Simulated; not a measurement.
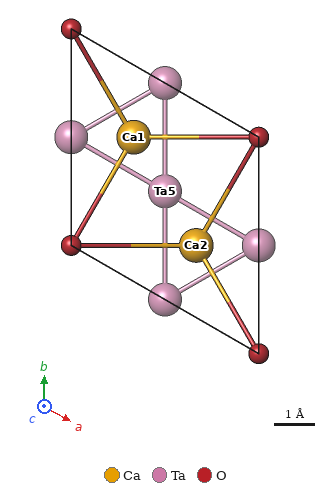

Fig. 1: The input geometry (ball-and-stick view of the cell of the calculation, along the c axis; atoms are numbered from 1 in the order of the input).

# Single-point calculation of Ca2Ta3O

The run: single-point calculation of Ca2Ta3O (P6mm, 6 atoms in the cell). Method and program: DFT PBE, scalar-relativistic, plane waves, PAW, spin-polarised.

The structure was made by a generator, so it may or may not be a known phase. Figures and captions count atoms from 1; the log counts them from 0 in places.

### Input file
```yaml
crystal:
  lattice:
    - [5.50610017, 0.0, 0.0]
    - [-2.75305008, 4.76842262, 0.0]
    - [0.0, 0.0, 4.90980849]
  atoms:
    - { symbol: Ca, position: [0.33333333, 0.66666667, 0.50673361] }
    - { symbol: Ca, position: [0.66666667, 0.33333333, 0.50673361] }
    - { symbol: Ta, position: [0.5, 0.0, 0.1550644], spin: 1.0 }
    - { symbol: Ta, position: [0.0, 0.5, 0.1550644], spin: 1.0 }
    - { symbol: Ta, position: [0.5, 0.5, 0.1550644], spin: 1.0 }
    - { symbol: O, position: [0.0, 0.0, 0.70691927] }
basis:
  ecutwfc: 420
kpoints:
  mp_grid: { grid: [6, 6, 4] }
hamiltonian:
  xc: pbe
scf:
  occupations: { method: gaussian, width: 0.1 }
  lower_state_search: "off"
output:
  forces: true
  stress: true
  eigenvalues: true
  populations: true
magnetization:
  spin_polarized: true
```

Machine: 1 thread of Intel Xeon (Granite Rapids), 192 GiB of memory available, shared host.

Run as:
```bash
dft run input.yaml --threads 1 --pin off --max-ram 2560MiB --backend cpu --events-out ev --progress --plain --runs-dir out
```

### Log
```
Engine: dft, x86_64-unknown-linux-gnu
Pseudopotentials: kind: paw
Pseudopotential: Ca, paw, valence charge 10, recommended cutoff 420 eV (normal), Ca.paw
Pseudopotential: Ta, paw, valence charge 13, recommended cutoff 420 eV (normal), Ta.paw
Pseudopotential: O, paw, valence charge 6, recommended cutoff 420 eV (normal), O.paw
Functional definition: PBE
  parameter kappa = 0.804
  parameter beta = 0.06672455060314922
  exchange = pbe_x(kappa = kappa, mu = beta*pi^2/3)
  correlation = pbe_c(beta = beta)
Crystal: 6 atoms, lattice volume = 128.909 Å³
Basis set: ecut = 420 eV, 2507 PW (Γ), exchange–correlation on 80×80×72 points (8 copies of the dense FFT grid, shifted against one another)
Bands: 41, of which v1, the nominal top of the filled ones, is band 33 counted from 1 (32 counted from 0)
Symmetry: 12 space group operations
Space group: P6mm (ITA 183), of the structure as read, at distance tolerance 5.1e-5 Å
Magnetic group: BNS 183.185 (UNI 1415), of the structure as read, at distance tolerance 5.1e-5 Å
k-points: 21 of 144 (time reversal used)
Non-local potential: Ca, projectors of the file, l = 0: 3, l = 1: 2, l = 2: 2
Non-local potential: Ta, projectors of the file, l = 0: 3, l = 1: 2, l = 2: 2, l = 3: 1
Non-local potential: O, projectors of the file, l = 0: 2, l = 1: 2, l = 2: 1
PAW form: soft (Blöchl's): semilocal exchange-correlation on the pseudo side does not see the compensation charge
PAW one-centre angular grid: Ca, 110 points (default); XC on 64 Gauss nodes
PAW one-centre angular grid: Ta, 590 points (default); XC on 64 Gauss nodes
PAW one-centre angular grid: O, 110 points (default); XC on 64 Gauss nodes
Initial density: superposition of atomic densities (chi_scale 0.1, normalization cell, long waves kept (reshape's long-wave potential 0.07 eV rms))
Starting moments: Σ|m| = 3 μB on 3 of 6 sites
Initial wavefunctions: pseudopotential atomic-orbital guess
Functional: x = pbe(κ = 0.804, μ = 0.2195149727645171), c = pbe(β = 0.06672455060314922)
SCF iter   1: F=—  HF=-34020.049168 eV  |F-HF|=—  |Δ(HF+E_count)|=         —  Δρ=1.52e-1 (↑1.50e-1 ↓1.52e-1)  dr2=2.68e2  dr2_m=7.22e-1  M=1.029 μB ∫|m|=1.052 μB  β_m=0.30  ethr=3.10e-3  ⟨swp⟩=9.8  Hψ=9454  notcnv=0
preconditioner: auto → Kerker (q_TF=auto, 2.434 Å⁻¹)  [metal: Δε(μ)=0.007 eV  Ē_g=4.366 eV  σ=0.100 eV  W_gap=0.04  n_scr=26 (ndim 8)  ℏωp=16.4 eV  f_vac=0.000  D(μ)=4.83/eV (n_scr^D=28)]
spin=Collinear: Kerker preconditioning applied to the charge; magnetization (m = ρ↑ − ρ↓) channel mixes plain (no charge-response kernel on spin).
SCF iter   2: F=—  HF=-33982.349097 eV  |F-HF|=—  |Δ(HF+E_count)|=    3.77e1  Δρ=3.59e-2 (↑3.58e-2 ↓3.59e-2)  dr2=1.50e1  dr2_m=3.87e-1  M=1.176 μB ∫|m|=1.182 μB  β_m=0.30  ethr=3.10e-3  ⟨swp⟩=7.0  Hψ=7755  notcnv=0  defer=78
SCF iter   3: F=—  HF=-33980.714424 eV  |F-HF|=—  |Δ(HF+E_count)|=    1.63e0  Δρ=3.05e-2 (↑3.04e-2 ↓3.05e-2)  dr2=6.25e0  dr2_m=2.17e-1  M=0.932 μB ∫|m|=0.940 μB  β_m=0.30  ethr=3.10e-3  ⟨swp⟩=4.8  Hψ=3509  notcnv=0  defer=56
SCF iter   4: F=—  HF=-33983.603771 eV  |F-HF|=—  |Δ(HF+E_count)|=    2.89e0  Δρ=9.97e-2 (↑9.51e-2 ↓9.97e-2)  dr2=8.32e1  dr2_m=1.24e-1  M=0.705 μB ∫|m|=0.711 μB  β_m=0.30  ethr=3.10e-3  ⟨swp⟩=6.8  Hψ=5275  notcnv=0  defer=51
SCF iter   5: F=—  HF=-33979.221396 eV  |F-HF|=—  |Δ(HF+E_count)|=    4.38e0  Δρ=2.44e-2 (↑2.31e-2 ↓2.44e-2)  dr2=4.81e0  dr2_m=5.89e-2  M=0.930 μB ∫|m|=0.933 μB  β_m=0.30  ethr=3.10e-3  ⟨swp⟩=5.2  Hψ=3923  notcnv=0  defer=53
SCF iter   6: F=—  HF=-33979.032896 eV  |F-HF|=—  |Δ(HF+E_count)|=   1.88e-1  Δρ=9.01e-3 (↑8.65e-3 ↓9.01e-3)  dr2=2.52e-1  dr2_m=3.48e-2  M=0.770 μB ∫|m|=0.777 μB  β_m=0.30  ethr=3.10e-3  ⟨swp⟩=2.8  Hψ=2304  notcnv=0  defer=50
SCF iter   7: F=—  HF=-33979.057187 eV  |F-HF|=—  |Δ(HF+E_count)|=   2.43e-2  Δρ=1.02e-2 (↑1.02e-2 ↓9.28e-3)  dr2=5.97e-1  dr2_m=1.86e-2  M=0.774 μB ∫|m|=0.780 μB  β_m=0.30  ethr=3.87e-4  ⟨swp⟩=3.3  Hψ=2571  notcnv=0  defer=57
Mixer restart at iter 7: flushing history
spin-set hold released at iteration 7 (site moments contracting): the magnetisation degrees of freedom join the quasi-Newton model from the next iteration; the mixer history was flushed
SCF iter   8: F=—  HF=-33979.044673 eV  |F-HF|=—  |Δ(HF+E_count)|=   1.25e-2  Δρ=8.81e-3 (↑8.81e-3 ↓8.36e-3)  dr2=4.71e-1  dr2_m=1.09e-2  M=0.826 μB ∫|m|=0.836 μB  β_m=0.24  ethr=3.87e-4  ⟨swp⟩=2.5  Hψ=2555  notcnv=0  defer=57
SCF iter   9: F=—  HF=-33979.024143 eV  |F-HF|=—  |Δ(HF+E_count)|=   2.05e-2  Δρ=3.76e-3 (↑3.76e-3 ↓3.25e-3)  dr2=2.94e-2  dr2_m=9.18e-3  M=0.775 μB ∫|m|=0.787 μB  β_m=0.25  ethr=3.87e-4  ⟨swp⟩=2.0  Hψ=2424  notcnv=0  defer=55
SCF iter  10: F=—  HF=-33979.031293 eV  |F-HF|=—  |Δ(HF+E_count)|=   7.15e-3  Δρ=2.54e-3 (↑2.54e-3 ↓1.96e-3)  dr2=1.83e-2  dr2_m=3.22e-3  M=0.779 μB ∫|m|=0.811 μB  β_m=0.46  ethr=4.53e-5  ⟨swp⟩=2.0  Hψ=1944  notcnv=0  defer=55
SCF iter  11: F=—  HF=-33979.037395 eV  |F-HF|=—  |Δ(HF+E_count)|=   6.10e-3  Δρ=1.05e-3 (↑1.05e-3 ↓4.83e-4)  dr2=3.90e-3  dr2_m=4.14e-4  M=0.776 μB ∫|m|=0.861 μB  β_m=0.73  ethr=2.82e-5  ⟨swp⟩=2.0  Hψ=2090  notcnv=0  defer=55
SCF iter  12: F=—  HF=-33979.038794 eV  |F-HF|=—  |Δ(HF+E_count)|=   1.40e-3  Δρ=4.68e-4 (↑4.68e-4 ↓1.63e-4)  dr2=3.96e-4  dr2_m=7.93e-5  M=0.786 μB ∫|m|=0.936 μB  β_m=0.79  ethr=5.99e-6  ⟨swp⟩=2.1  Hψ=2516  notcnv=0  defer=55
SCF iter  13: F=—  HF=-33979.038895 eV  |F-HF|=—  |Δ(HF+E_count)|=   1.01e-4  Δρ=4.52e-4 (↑1.33e-4 ↓4.52e-4)  dr2=6.18e-4  dr2_m=4.36e-5  M=0.788 μB ∫|m|=0.958 μB  β_m=0.89  ethr=6.09e-7  ⟨swp⟩=2.5  Hψ=2277  notcnv=0  defer=55
SCF iter  14: F=—  HF=-33979.038933 eV  |F-HF|=—  |Δ(HF+E_count)|=   3.79e-5  Δρ=2.75e-4 (↑1.06e-4 ↓2.75e-4)  dr2=1.32e-4  dr2_m=2.93e-5  M=0.782 μB ∫|m|=0.968 μB  β_m=0.91  ethr=6.09e-7  ⟨swp⟩=2.0  Hψ=1959  notcnv=0  defer=55
SCF iter  15: F=—  HF=-33979.038990 eV  |F-HF|=—  |Δ(HF+E_count)|=   5.72e-5  Δρ=1.32e-4 (↑1.32e-4 ↓1.01e-4)  dr2=1.22e-5  dr2_m=1.24e-5  M=0.777 μB ∫|m|=0.989 μB  β_m=0.95  ethr=2.03e-7  ⟨swp⟩=2.7  Hψ=2354  notcnv=0  defer=55
SCF iter  16: F=—  HF=-33979.039013 eV  |F-HF|=—  |Δ(HF+E_count)|=   2.30e-5  Δρ=1.20e-4 (↑1.20e-4 ↓3.21e-5)  dr2=2.11e-5  dr2_m=6.11e-6  M=0.772 μB ∫|m|=1.001 μB  β_m=0.95  ethr=1.87e-8  ⟨swp⟩=3.1  Hψ=2862  notcnv=0  defer=56
SCF iter  17: F=—  HF=-33979.039032 eV  |F-HF|=—  |Δ(HF+E_count)|=   1.93e-5  Δρ=2.71e-5 (↑2.71e-5 ↓1.64e-5)  dr2=2.32e-6  dr2_m=7.01e-8  M=0.766 μB ∫|m|=1.025 μB  β_m=0.98  ethr=1.87e-8  ⟨swp⟩=3.9  Hψ=3090  notcnv=0  defer=56
SCF iter  18: F=—  HF=-33979.039032 eV  |F-HF|=—  |Δ(HF+E_count)|=   3.90e-7  Δρ=6.94e-6 (↑6.94e-6 ↓5.52e-6)  dr2=2.87e-7  dr2_m=4.59e-9  M=0.766 μB ∫|m|=1.027 μB  β_m=0.99  ethr=3.57e-9  ⟨swp⟩=2.1  Hψ=2214  notcnv=0  defer=56
iter 19 did not close the SCF: its close was put off for a magnetic moment that had not settled (scf_convergence_deferred on its scf_iter line)
SCF iter  19: F=-33979.039033 eV  HF=-33979.039033 eV  |F-HF|=2.00e-8  |Δ(HF+E_count)|=   6.72e-8  Δρ=3.80e-6 (↑3.80e-6 ↓2.26e-6)  dr2=3.18e-8  dr2_m=4.81e-9  M=0.766 μB ∫|m|=1.026 μB  β_m=0.99  ethr=1.54e-10  ⟨swp⟩=14.0  Hψ=8173  notcnv=0
iter 20 did not close the SCF: its close was put off for a magnetic moment that had not settled (scf_convergence_deferred on its scf_iter line)
SCF iter  20: F=-33979.039033 eV  HF=-33979.039033 eV  |F-HF|=4.62e-9  |Δ(HF+E_count)|=   3.69e-8  Δρ=1.69e-6 (↑1.69e-6 ↓7.78e-7)  dr2=7.33e-9  dr2_m=6.59e-10  M=0.766 μB ∫|m|=1.027 μB  β_m=1.00  ethr=4.89e-11  ⟨swp⟩=2.0  Hψ=5800  notcnv=0
SCF iter  21: F=-33979.039033 eV  HF=-33979.039033 eV  |F-HF|=1.02e-10  |Δ(HF+E_count)|=   2.28e-9  Δρ=3.52e-7 (↑3.52e-7 ↓2.23e-7)  dr2=3.15e-10  dr2_m=4.89e-11  M=0.766 μB ∫|m|=1.027 μB  ethr=1.13e-11  ⟨swp⟩=1.0  Hψ=4684  notcnv=0
SCF 1 converged in 21 iterations: F = -33979.039033 eV  dr2 = 3.15e-10
  greatest PAW one-centre occupation: 1.000 electrons in one spin orbital (limit 2), on the Ta atom at site 4 (counted from 0), in its partial waves of l = 0
```

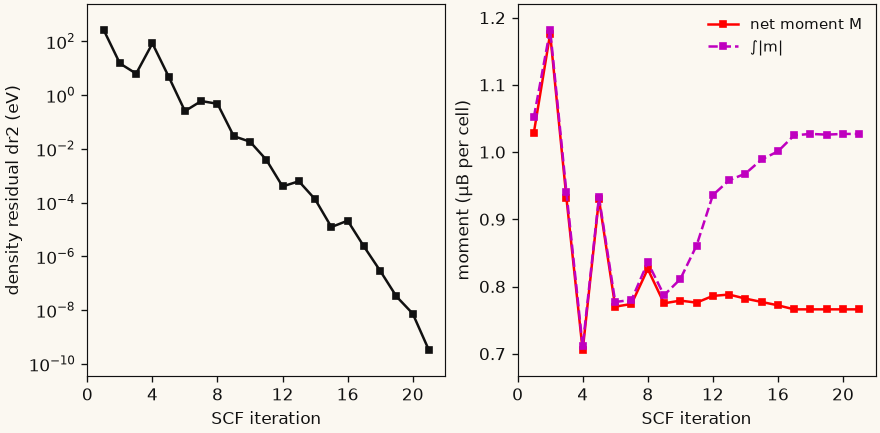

Fig. 2: Convergence of the self-consistent field: density residual dr2 and magnetic moment against the SCF iteration. The residual falls unevenly and jumps up by a factor of two or more 2 times on the way down. The net moment goes from 1.0 to 0.8 μB per cell.

```
SCF converged after 21 iterations
Magnetization: 0.7659 μB (32.8829 up, 32.1171 down)
Absolute magnetization: 1.0344 μB (∫|ρ↑−ρ↓|, with the PAW one-centre terms)
Spin contamination: 0.1081 ħ² per cell (⟨S²⟩ above its minimum at these occupations)
Per-site moments (μB) at R_I (Å): [(0.06634340633443817, 0.9680729196072091), (0.06634340633443807, 0.9680729196072091), (0.08443954919588553, 0.9680729196072091), (0.08443954919588564, 0.9680729196072091), (0.08443954919588564, 0.9680729196072091), (-0.09182080123644486, 1.372562547323815)]
Free energy (F): -33979.039033 eV
Harris-Foulkes:  -33979.039033 eV  (|F-HF|=1.02e-10)
Internal energy: -33979.003738 eV  (E = F + TS)
E sigma→0 (E₀):  -33979.021385 eV
Entropy (-TS):   -0.035294 eV (-5.882 meV/atom)
Fermi energy:    10.600704 eV
--- Per-component energies (eV) ---
  E_band       = -813.349348
  E_kinetic    = 1855.900962
  E_local      = -4967.682302  (includes V_loc(G=0)·N_el)
  E_nonlocal   = 232.169784
  E_hartree    = 1811.359566
  E_xc         = -1005.211549
  E_vxc        = -1051.033272  (∫ρ·V_xc dr)
  E_paw        = -27066.867105  (= ΣΔE_a)
  E_vpaw       = -505.426298  (= ΣTr[D̂ρ^β])
  E_aug_tail   = 0.002708  (compensation charges beyond the density's cutoff)
  E_ewald      = -4838.675802
  E_smearing   = -0.035294  (= −TS)
  E_closure    = 0.000000  (closes the sum)
  Σ components = -33979.039033   (vs F -33979.039033, Δ=0.00e0)
--- Forces (eV/Å), atoms counted from 1 ---
  atom   1  Ca     0.00000000     0.00000000     8.72957162
  atom   2  Ca     0.00000000    -0.00000000     8.72957162
  atom   3  Ta    -0.00000000     0.00000000    -5.90950521
  atom   4  Ta    -0.00000000     0.00000000    -5.90950521
  atom   5  Ta    -0.00000000    -0.00000000    -5.90950521
  atom   6  O      0.00000000     0.00000000     0.26937324
  max |Σ_I F_I| component: 8.43e-7 eV/Å
--- Stress (GPa, compression-positive) ---
        7.393688       0.000000      -0.000000
        0.000000       7.393688      -0.000000
       -0.000000      -0.000000      30.650902
  P = ⅓ Tr σ = 15.1461 GPa (151.461 kbar)
--- Band table (eV; the first three rows and the last of 42) ---
  k-point 0 ↑: bands = ["-56.9809", "-56.8530", "-56.8530", "-29.5752", "-29.5044", "-24.3469", "-23.8078", "-23.8078", "-23.7703", "-23.7703", "-23.7662", "-23.0181", "-22.9271", "-22.9271", "-10.7213", "-10.7213", "-10.7195", "-10.6466", "-10.3929", "-10.3929", "-4.9713", "5.1279", "7.2467", "8.0332", "8.0332", "8.9926", "8.9926", "9.1150", "9.4511", "9.4511", "9.5552", "9.5887", "10.3736", "10.3736", "12.2537", "12.2537", "13.1479", "13.3135", "13.3135", "13.7425", "13.8005"]
  k-point 1 ↑: bands = ["-56.9809", "-56.8530", "-56.8530", "-29.5796", "-29.5024", "-24.3535", "-23.8076", "-23.8076", "-23.7720", "-23.7720", "-23.7539", "-23.0180", "-22.9270", "-22.9270", "-10.7539", "-10.7095", "-10.7095", "-10.6221", "-10.3969", "-10.3969", "-4.9661", "5.3560", "7.2155", "7.9678", "7.9678", "8.6831", "8.6831", "9.0838", "9.1054", "9.9468", "9.9468", "10.0691", "10.4453", "10.4453", "12.3133", "12.3323", "12.3323", "13.3930", "13.3930", "13.7573", "14.0237"]
  k-point 2 ↑: bands = ["-56.9809", "-56.8530", "-56.8530", "-29.5839", "-29.5004", "-24.3602", "-23.8073", "-23.8073", "-23.7737", "-23.7737", "-23.7415", "-23.0180", "-22.9269", "-22.9269", "-10.7881", "-10.6977", "-10.6977", "-10.5975", "-10.4009", "-10.4009", "-4.9609", "5.6001", "7.1387", "7.8997", "7.8997", "8.5187", "8.5187", "8.6940", "9.7951", "10.3319", "10.3319", "10.5269", "10.5436", "10.5436", "10.5631", "12.4343", "12.4343", "13.4648", "13.4648", "13.7150", "14.1673"]
  k-point 20 ↓: bands = ["-56.8653", "-56.8653", "-56.8008", "-29.4591", "-29.4591", "-23.8471", "-23.8471", "-23.6276", "-23.5878", "-23.5878", "-23.5469", "-23.2049", "-23.2049", "-23.1302", "-10.6316", "-10.6284", "-10.6284", "-10.4481", "-10.4481", "-10.2622", "-5.1060", "7.8366", "7.8366", "8.5158", "8.7813", "8.7813", "9.2247", "9.4708", "9.4708", "9.5040", "10.0834", "10.0834", "10.8581", "10.9692", "10.9692", "11.9565", "12.2620", "12.2620", "12.2814", "12.6514", "12.6514"]
--- Löwdin populations: 6 sites ---
  site symbol       q [e]    m [muB]
     0     Ca      8.3283     0.0269
     1     Ca      8.3283     0.0269
     2     Ta     13.3161     0.2268
     3     Ta     13.3161     0.2268
     4     Ta     13.3161     0.2268
     5      O      6.7748    -0.0970
  spilling = 0.024925 (of n_electrons = 65.000000)
```

### File populations.tsv
```
# site	symbol	l	j	q_up	q_dn
# orbitals = lowdin
# n_electrons = 65.000000
# spilling = 0.024925
0	Ca	0_3S	-	0.973007	0.972279
0	Ca	0_4S	-	0.257317	0.240623
0	Ca	1_3P	-	2.947322	2.937801
1	Ca	0_3S	-	0.973007	0.972279
1	Ca	0_4S	-	0.257317	0.240623
1	Ca	1_3P	-	2.947322	2.937801
2	Ta	0_5S	-	0.969928	0.969603
2	Ta	0_6S	-	0.489183	0.438455
2	Ta	1_5P	-	2.982447	2.982716
2	Ta	2_5D	-	2.329877	2.153904
3	Ta	0_5S	-	0.969928	0.969603
3	Ta	0_6S	-	0.489183	0.438455
3	Ta	1_5P	-	2.982447	2.982716
3	Ta	2_5D	-	2.329877	2.153904
4	Ta	0_5S	-	0.969928	0.969603
4	Ta	0_6S	-	0.489183	0.438455
4	Ta	1_5P	-	2.982447	2.982716
4	Ta	2_5D	-	2.329877	2.153904
5	O	0_2S	-	0.988823	0.988714
5	O	1_2P	-	2.350101	2.447205
```

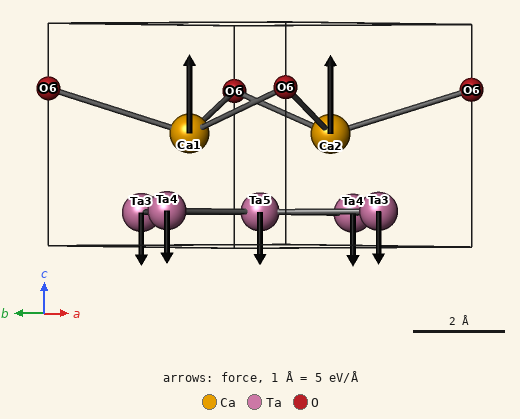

Fig. 3: Forces on the atoms as black arrows (ball-and-stick view of the cell of the calculation, seen at an oblique angle; atoms are numbered from 1 in the order of the input); the smallest are left out. The largest act on Ca1, Ca2 (8.73 eV/Å); all 3 Ta atoms (5.91 eV/Å). The geometry is not a stationary point of this energy.

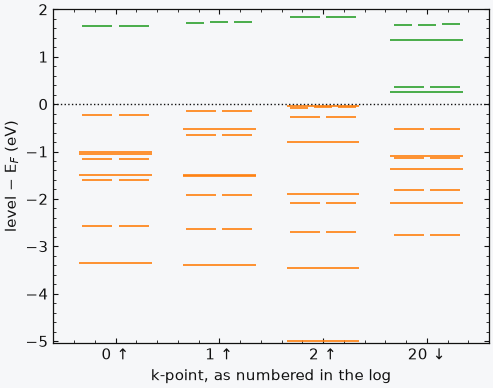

Fig. 4: Kohn–Sham levels near the Fermi level (dotted) at the few k-points that the log prints; levels within 0.02 eV of each other stand side by side. The system is metallic on the full mesh.

### Key numbers

- outcome: converged
- space group (tolerance 0.01 Å): P6mm (183)
- electrons treated: 65
- free energy: −33979.0390 eV
- Fermi energy: 10.601 eV
- gap on the k-point mesh: none (metallic)
- net moment of the cell: 0.77 μB
- integrated absolute moment: 1.03 μB
- pressure: 15.15 GPa
- largest force (length of the vector): 8.730 eV/Å
- wall time: 24 s
- peak memory: 0.5 GiB

### Notes

Spin–orbit coupling is left out, which matters for Ta.
